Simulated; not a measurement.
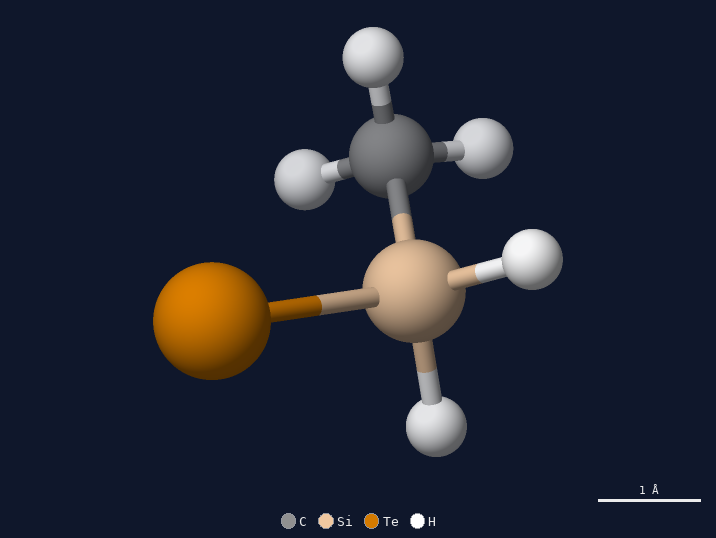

The picture shows the input geometry.

The calculation was set up as follows.

```yaml
crystal:
  periodic: [false, false, false]
  atoms:
    - {symbol: C, position_ang: [-0.676066, 0.774446, -0.166222]}
    - {symbol: Si, position_ang: [0.498819, -0.673588, -0.069880]}
    - {symbol: Te, position_ang: [1.757012, -0.798540, 2.076785]}
    - {symbol: H, position_ang: [-1.204509, 0.771089, -1.123764]}
    - {symbol: H, position_ang: [-0.133088, 1.717236, -0.074648]}
    - {symbol: H, position_ang: [-1.412303, 0.726017, 0.638293]}
    - {symbol: H, position_ang: [1.500430, -0.610464, -1.168220]}
    - {symbol: H, position_ang: [-0.238295, -1.963298, -0.168142]}
basis:
  gaussian: {orbitals: def2-SVP}
magnetization: {spin_polarized: true, initial_magnetization: 1}
hamiltonian: {xc: {name: BLYP}, dispersion: d3bjatm}
md: {timestep: 1 fs, n_steps: 50, ensemble: nve, temperature: 1000, initial_velocities: maxwell_boltzmann, seed: 207}
```

Command:

```sh
dft run in.yaml --threads 4 --pin off --events-out ev --progress --plain --max-ram 10444MiB
```

Result (its end):

```
mean field -16283.12817437 eV, -598.3939233074 hartree, gradient 3.9e-6 eV, S^2 0.751431; 4 other end points of the search recorded, 0 dependent functions left out
the calculation of the forces begins
reference -16283.12848693 eV, -598.3939347938 hartree; 25, 24 occupied and 58, 59 virtual orbitals, 964 factors
md step    50: t =    50.00 fs  T =   412.2 K  F+E_penalty+E_count = -16283.53579430 eV  E_kin = 0.319677 eV  conserved = -16283.21611717 eV  (111 SCF iters, 3 dispersion substeps)
Total energy: -16283.53610686 eV, -598.4089145498 hartree
Atom 0 at    -0.677279     0.804182    -0.139229 Å, force     0.129453     0.659597    -0.265136 eV/Å
Atom 1 at     0.470663    -0.710791    -0.152013 Å, force    -0.011522     0.908675     1.190392 eV/Å
Atom 2 at     1.761532    -0.795980     2.090685 Å, force    -0.096356    -0.022250    -0.226269 eV/Å
Atom 3 at    -1.372183     0.817111    -1.078873 Å, force     0.884430     0.193620     1.364266 eV/Å
Atom 4 at     0.106261     1.714309    -0.165977 Å, force    -1.814409    -1.495565     0.157596 eV/Å
Atom 5 at    -1.257392     0.741381     0.836866 Å, force     0.220229     0.597609    -0.896069 eV/Å
Atom 6 at     1.426340    -0.222153    -1.136298 Å, force     0.755081    -0.609776    -0.858151 eV/Å
Atom 7 at    -0.164081    -2.051937    -0.145041 Å, force    -0.066906    -0.231911    -0.466629 eV/Å
Dipole moment:    -0.207859     0.036387    -0.243031 e Å
```

The run converged.

The calculation behind this (8 atoms in its input) took 63 s of wall time on 4 threads of Intel Xeon 6975P-C. The host was shared, so the time is rough. The program was a development build.
